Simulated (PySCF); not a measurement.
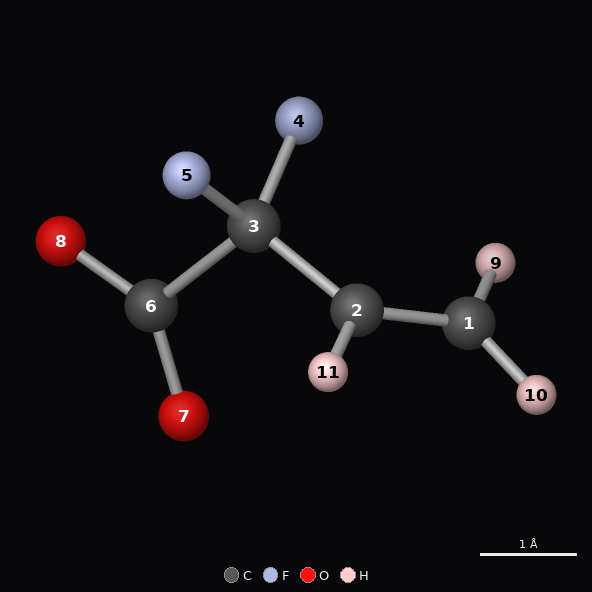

The species has charge −1 and is a spin singlet. Geometry: an image of a reaction path computed with GFN2-xTB, not a minimum.

List the bonds and their lengths.

| bond | length (Å) | order |
| --- | --- | --- |
| C1–C2 | 1.325 | double |
| C1–H9 | 1.077 | single |
| C1–H10 | 1.078 | single |
| C2–C3 | 1.473 | single |
| C2–H11 | 1.081 | single |
| C3–F4 | 1.378 | single |
| C3–F5 | 1.383 | single |
| C3–C6 | 1.679 | single |
| C6–O7 | 1.222 | delocalised |
| C6–O8 | 1.217 | delocalised |

The PBE0/pcSseg-1 NMR shielding run behind this (11 atoms in its input) took 13 s of wall time on one thread of Arm Neoverse V1, with a peak memory of 0.73 GiB. The host was shared, so the time is rough.
